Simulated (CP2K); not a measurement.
**Si2N2H6F2 (SMILES N[SiH2][Si](N)(F)F): PM6**

Aim: the energy change on altering one bond length of Si2N2H6F2 at PM6, from 2 runs. 

Program for the calculation: CP2K 2026.2.

2 further runs of the same task are left out: 2 that didn't finish.

## Step 1: The system as given

Si2N2H6F2: 12 atoms, total charge 0, spin state singlet. As SMILES, `N[SiH2][Si](N)(F)F`. Geometry: a rough force-field guess. This is one conformer, not always the lowest.

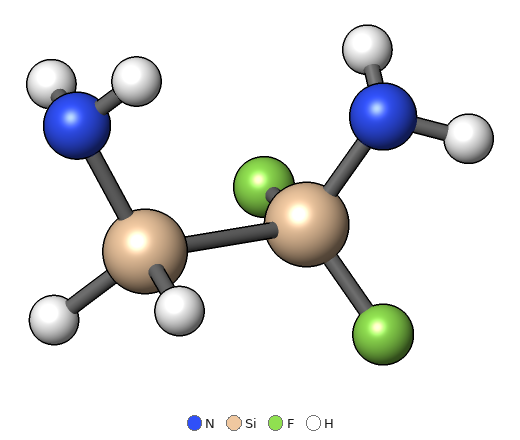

Viewed from a chosen angle; nitrogen blue, silicon light orange, fluorine green, hydrogen white.

## Step 2: Energy and forces at PM6

Contents of calc.inp:

```
&GLOBAL
 PROJECT calc
 RUN_TYPE ENERGY_FORCE
 PRINT_LEVEL MEDIUM
&END GLOBAL

&FORCE_EVAL
 METHOD Quickstep
 &DFT
  # Quickstep
  &QS
   METHOD PM6
   EPS_DEFAULT 1.0E-10
   &SE
    &COULOMB
     CUTOFF [angstrom] 50
     RC_RANGE [angstrom] 0
    &END COULOMB
    &EXCHANGE
     CUTOFF [angstrom] 50
     RC_RANGE [angstrom] 0
    &END EXCHANGE
   &END SE
  &END QS
  # isolated system
  &POISSON
   PERIODIC NONE
   POISSON_SOLVER ANALYTIC
  &END POISSON
  # self-consistent field
  &SCF
   SCF_GUESS ATOMIC
   EPS_SCF 1.0E-07
   MAX_SCF 50
   &OT
    MINIMIZER DIIS
    PRECONDITIONER FULL_SINGLE_INVERSE
   &END OT
   &OUTER_SCF
    EPS_SCF 1.0E-07
    MAX_SCF 10
   &END OUTER_SCF
  &END SCF
  &PRINT
   &MOMENTS
    PERIODIC F
    REFERENCE COM
    MAX_MOMENT 1
   &END MOMENTS
   &MO_CUBES
    NLUMO 1
    NHOMO -1
    WRITE_CUBE F
   &END MO_CUBES
   &HIRSHFELD OFF
   &END HIRSHFELD
  &END PRINT
 &END DFT
 &SUBSYS
  &CELL
   ABC 12.2 11.3 12.4
   PERIODIC NONE
  &END CELL
  &COORD
   UNIT bohr
   N      2.4301878    -1.6174166     3.2765961
   Si     1.3054228     1.3023992     2.0781318
   Si    -0.9083913     1.0465303    -1.9027652
   N     -2.7223395    -1.4494199    -2.0482741
   F      1.1100251     0.5453750    -4.1711925
   F     -2.5125799     3.5198039    -2.4779979
   H      3.5969047    -2.3581892     2.0176606
   H      0.9123598    -2.6941825     3.4188925
   H      3.5931253     2.9644134     1.9367803
   H     -0.3994881     2.3442053     4.0842651
   H     -4.3397560    -0.8989427    -3.1184261
   H     -1.9201507    -2.8088889    -3.0294200
  &END COORD
  &TOPOLOGY
   &CENTER_COORDINATES
   &END CENTER_COORDINATES
  &END TOPOLOGY
 &END SUBSYS
 &PRINT
  &FORCES ON
  &END FORCES
 &END PRINT
&END FORCE_EVAL
```

Launch:

```
$ OMP_NUM_THREADS=1 cp2k.psmp -i calc.inp -o calc.out
```

What it wrote:

```text
CP2K| version string:                                       CP2K version 2026.2
 CP2K| Input file name                                                  calc.inp

 GLOBAL| Basis set file name                                           BASIS_SET
 GLOBAL| Potential file name                                           POTENTIAL
 GLOBAL| Coordinate file name                                      __STD_INPUT__
 GLOBAL| Method name                                                        CP2K
 GLOBAL| Project name                                                       calc
 GLOBAL| Run type                                                   ENERGY_FORCE
 GLOBAL| FFT library                                                       FFTW3
 GLOBAL| Diagonalization library                                       ScaLAPACK
 GLOBAL| Global print level                                               MEDIUM
 GLOBAL| Total number of message passing processes                             1
 GLOBAL| Number of threads for this process                                    1
 GLOBAL| CPU model name                          AMD EPYC 9R45 96-Core Processor

 CELL| Volume [angstrom^3]:                                          1709.464000
 CELL| Vector a [angstrom]:      12.200     0.000     0.000   |a| =    12.200000
 CELL| Vector b [angstrom]:       0.000    11.300     0.000   |b| =    11.300000
 CELL| Vector c [angstrom]:       0.000     0.000    12.400   |c| =    12.400000
 CELL| Angle (b,c), alpha [degree]:                                    90.000000
 CELL| Angle (a,c), beta  [degree]:                                    90.000000
 CELL| Angle (a,b), gamma [degree]:                                    90.000000
 CELL| Numerically orthorhombic:                                             YES
 CELL| Periodicity                                                          NONE

 GENERATE|  Preliminary Number of Bonds generated:                             0
 GENERATE|  Achieved consistency in connectivity generation.

                                   2008 - 2015

 SEMIEMPIRICAL|                             Coulomb Integral cutoff/taper values
 SEMIEMPIRICAL| Cutoff [a.u.]                                             94.486
 SEMIEMPIRICAL| Taper  [a.u.]                                             94.486
 SEMIEMPIRICAL| Range  [a.u.]                                              0.000

 SEMIEMPIRICAL|                            Exchange Integral cutoff/taper values
 SEMIEMPIRICAL| Cutoff [a.u.]                                             94.486
 SEMIEMPIRICAL| Taper  [a.u.]                                             94.486
 SEMIEMPIRICAL| Range  [a.u.]                                              0.000

 ATOMIC KIND INFORMATION

  1. Atomic kind: N                                     Number of atoms:       2

     Orbital Basis Set                                           Nitrogen_STO-6G

       Number of orbital shell sets:                                           2
       Number of orbital shells:                                               2
       Number of primitive Cartesian functions:                               12
       Number of Cartesian basis functions:                                    4
       Number of spherical basis functions:                                    4
       Norm type:                                                              2

     AE Potential information for                                       Nitrogen
       Gaussian exponent of the core charge distribution:               3.555556
       Electronic configuration (s p d ...):                       2   3   0   0

  2. Atomic kind: Si                                    Number of atoms:       2

     Orbital Basis Set                                            Silicon_STO-6G

       Number of orbital shell sets:                                           3
       Number of orbital shells:                                               3
       Number of primitive Cartesian functions:                               18
       Number of Cartesian basis functions:                                   10
       Number of spherical basis functions:                                    9
       Norm type:                                                              2

     AE Potential information for                                        Silicon
       Gaussian exponent of the core charge distribution:               1.623245
       Electronic configuration (s p d ...):                       2   2   0   0

  3. Atomic kind: F                                     Number of atoms:       2

     Orbital Basis Set                                           Fluorine_STO-6G

       Number of orbital shell sets:                                           2
       Number of orbital shells:                                               2
       Number of primitive Cartesian functions:                               12
       Number of Cartesian basis functions:                                    4
       Number of spherical basis functions:                                    4
       Norm type:                                                              2

     AE Potential information for                                       Fluorine
       Gaussian exponent of the core charge distribution:               3.858025
       Electronic configuration (s p d ...):                       2   5   0   0

  4. Atomic kind: H                                     Number of atoms:       6

     Orbital Basis Set                                           Hydrogen_STO-6G

       Number of orbital shell sets:                                           1
       Number of orbital shells:                                               1
       Number of primitive Cartesian functions:                                6
       Number of Cartesian basis functions:                                    1
       Number of spherical basis functions:                                    1
       Norm type:                                                              2

     AE Potential information for                                       Hydrogen
       Gaussian exponent of the core charge distribution:              12.500000
       Electronic configuration (s p d ...):                       1   0   0   0

 MOLECULE KIND INFORMATION

 All atoms are their own molecule, skipping detailed information

 TOTAL NUMBERS AND MAXIMUM NUMBERS

  Total number of            - Atomic kinds:                                   4
                             - Atoms:                                         12
                             - Shell sets:                                    20
                             - Shells:                                        20
                             - Primitive Cartesian functions:                120
                             - Cartesian basis functions:                     42
                             - Spherical basis functions:                     40

  Maximum angular momentum of the orbital basis functions:                     2

 MODULE QUICKSTEP: ATOMIC COORDINATES IN ANGSTROM

   Atom Kind Element         X             Y             Z       Z(eff)     Mass
      1    1 N     7      7.582550      4.606000      7.956900   5.0000  14.0067
      2    2 Si   14      6.987350      6.151100      7.322700   4.0000  28.0855
      3    2 Si   14      5.815850      6.015700      5.216100   4.0000  28.0855
[... 8 lines of this table left out ...]
     12    4 H     1      5.280450      3.975500      4.619900   1.0000   1.0079

 SCF PARAMETERS         Density guess:                                    ATOMIC
                        --------------------------------------------------------
                        max_scf:                                              50
                        max_scf_history:                                       0
                        max_diis:                                              4
                        --------------------------------------------------------
                        eps_scf:                                        1.00E-07
                        eps_scf_history:                                0.00E+00
                        eps_diis:                                       0.00E+00
                        eps_eigval:                                     1.00E-05
                        --------------------------------------------------------
                        level_shift [a.u.]:                             0.000000
                        --------------------------------------------------------
                        Outer loop SCF in use
                        No variables optimised in outer loop
                        eps_scf                                         1.00E-07
                        max_scf                                               10
                        No outer loop optimization
                        step_size                                       5.00E-01

 PW_GRID| Information for grid number                                          1
 PW_GRID| Cutoff [a.u.]                                                      1.0
 PW_GRID| spherical cutoff:                                                   NO
 PW_GRID|   Bounds   1             -6       5                Points:          12
 PW_GRID|   Bounds   2             -4       4                Points:           9
 PW_GRID|   Bounds   3             -6       5                Points:          12
 PW_GRID| Volume element (a.u.^3)   8.901         Volume (a.u.^3)     11536.0350
 PW_GRID| Grid span                                                    FULLSPACE

 POISSON| Solver                                                        ANALYTIC
 POISSON| Periodicity                                                       NONE

 Extrapolation method: initial_guess

 Number of electrons:                                                         38
 Number of occupied orbitals:                                                 19
 Number of molecular orbitals:                                                19

 Number of orbital functions:                                                 40
 Number of independent orbital functions:                                     40

 SCF WAVEFUNCTION OPTIMIZATION

  ----------------------------------- OT ---------------------------------------
  Minimizer      : DIIS                : direct inversion
                                         in the iterative subspace
                                         using   7 DIIS vectors
                                         safer DIIS on
  Preconditioner : FULL_SINGLE_INVERSE : inversion of
                                         H + eS - 2*(Sc)(c^T*H*c+const)(Sc)^T
  Precond_solver : DEFAULT
  stepsize       :    0.08000000                  energy_gap     :    0.08000000
  eps_taylor     :   0.10000E-15                  max_taylor     :             4
  ----------------------------------- OT ---------------------------------------

  Step     Update method      Time    Convergence         Total energy    Change
  ------------------------------------------------------------------------------
     1 OT DIIS     0.80E-01    0.0     0.30686589       -47.9725257034 -4.80E+01
     2 OT DIIS     0.80E-01    0.0     0.19303740       -50.4777772834 -2.51E+00
     3 OT DIIS     0.80E-01    0.0     0.11930967       -51.5848733053 -1.11E+00
[... 46 lines of this table left out ...]
    50 OT DIIS     0.80E-01    0.0     0.00263214       -56.3155139306 -3.13E-03

  Leaving inner SCF loop after reaching    50 steps.

  Core-core repulsion energy [eV]:                           2861.34417134594878
  Core Hamiltonian energy [eV]:                             -2551.56385176484446
  Two-electron integral energy [eV]:                        -3684.40677245174402
  Electronic energy [eV]:                                   -4393.76723799071624

  Total energy [eV]:                                        -1532.42306664476769

  Atomic reference energy [eV]:                              1524.95153056264394
  Heat of formation [kcal/mol]:                              -172.29772885068911

  outer SCF iter =    1 RMS gradient =   0.26E-02 energy =        -56.3155139306

  ----------------------------------- OT ---------------------------------------
  Minimizer      : DIIS                : direct inversion
                                         in the iterative subspace
                                         using   7 DIIS vectors
                                         safer DIIS on
  Preconditioner : FULL_SINGLE_INVERSE : inversion of
                                         H + eS - 2*(Sc)(c^T*H*c+const)(Sc)^T
  Precond_solver : DEFAULT
  stepsize       :    0.08000000                  energy_gap     :    0.08000000
  eps_taylor     :   0.10000E-15                  max_taylor     :             4
  ----------------------------------- OT ---------------------------------------

  Step     Update method      Time    Convergence         Total energy    Change
  ------------------------------------------------------------------------------
     1 OT DIIS     0.80E-01    0.0     0.01015436       -56.3180346468 -2.52E-03
     2 OT DIIS     0.80E-01    0.0     0.00741864       -56.3233963574 -5.36E-03
     3 OT DIIS     0.80E-01    0.0     0.00370139       -56.3294636154 -6.07E-03
[... 20 lines of this table left out ...]
    24 OT DIIS     0.80E-01    0.0     0.00000007       -56.3327337641 -1.58E-12

  *** SCF run converged in    24 steps ***

  Core-core repulsion energy [eV]:                           2861.34417134594878
  Core Hamiltonian energy [eV]:                             -2551.23563178989616
  Two-electron integral energy [eV]:                        -3686.00036339983535
  Electronic energy [eV]:                                   -4394.23581348981406

  Total energy [eV]:                                        -1532.89164214386506

  Atomic reference energy [eV]:                              1524.95153056264394
  Heat of formation [kcal/mol]:                              -183.10333741660631

  outer SCF iter =    2 RMS gradient =   0.74E-07 energy =        -56.3327337641
  outer SCF loop converged in   2 iterations or   74 steps

 POPULATION ANALYSIS

  # Atom   Element   Kind        Atomic population                    Net charge
       1      N         1                 5.619177                     -0.619177
       4      N         1                 5.501552                     -0.501552
       2      Si        2                 3.695438                      0.304562
[... 8 lines of this table left out ...]
      12      H         4                 0.760076                      0.239924
 # Total charge                          38.000000                      0.000000

 SE_DIPOLE| Dipole type                                             non-periodic
 SE_DIPOLE| Moment [a.u.]           0.60317000       0.90948905       0.59020958
 SE_DIPOLE| Moment [Debye]          1.53310507       2.31169037       1.50016297
 SE_DIPOLE| Derivative [a.u.]       0.00000000       0.00000000       0.00000000

 *** WARNING in qs_scf_post_se.F:140 :: Printing of MO cube files not ***
 *** implemented for Semi-Empirical method.                           ***

 ENERGY| Total FORCE_EVAL ( QS ) energy [hartree]            -56.332733764091671

 FORCES| Atomic forces [hartree/bohr]
 FORCES|   Atom     x               y               z               |f|
 FORCES|      1 -1.19451265E-02  2.15003884E-02 -1.90476321E-02   3.11089221E-02
 FORCES|      2 -1.61110301E-02  2.70838565E-02 -2.05088140E-02   3.75993620E-02
 FORCES|      3  7.54211393E-02  5.82301975E-02  2.64555593E-02   9.88888304E-02
[... 9 lines of this table left out ...]
 FORCES| Sum    -2.63677968E-16  7.21644966E-16  2.21350716E-15
 FORCES| Total atomic force                                       2.34305601E-15

 MEMORY| Estimated peak process memory [MiB]                                 189

 -------------------------------------------------------------------------------
 ----                             MULTIGRID INFO                            ----
 -------------------------------------------------------------------------------
 total grid count     :          2352              cutoff [a.u.]            1.00

 -------------------------------------------------------------------------------
 -                                                                             -
 -                                T I M I N G                                  -
 -                                                                             -
 -------------------------------------------------------------------------------
 SUBROUTINE                       CALLS  ASD         SELF TIME        TOTAL TIME
                                MAXIMUM       AVERAGE  MAXIMUM  AVERAGE  MAXIMUM
 CP2K                                 1  1.0    0.003    0.003    0.561    0.561
 qs_forces                            1  2.0    0.000    0.000    0.553    0.553
 qs_energies                          1  3.0    0.000    0.000    0.549    0.549
 scf_env_do_scf                       1  4.0    0.000    0.000    0.546    0.546
 scf_env_do_scf_inner_loop           74  5.0    0.005    0.005    0.534    0.534
 qs_scf_new_mos                      74  6.0    0.001    0.001    0.473    0.473
 qs_scf_loop_do_ot                   74  7.0    0.000    0.000    0.473    0.473
 ot_scf_mini                         74  8.0    0.001    0.001    0.451    0.451
 dbcsr_multiply_generic            1580 11.2    0.022    0.022    0.375    0.375
 ot_mini                             74  9.0    0.000    0.000    0.286    0.286
 qs_ot_get_derivative                74 10.0    0.000    0.000    0.234    0.234
 make_m2s                          3160 12.2    0.011    0.011    0.186    0.186
 qs_ot_get_derivative_diag           68 11.0    0.001    0.001    0.165    0.165
 qs_ot_get_p                         76  8.9    0.000    0.000    0.130    0.130
 make_images                       3160 13.2    0.031    0.031    0.113    0.113
 -------------------------------------------------------------------------------

 -------------------------------------------------------------------------------
```

Wall time 1.4 s (1 thread of AMD EPYC 9R45 (Zen 5), shared host); peak memory 0.19 GiB.

(Part 1 of 2 ends here.)
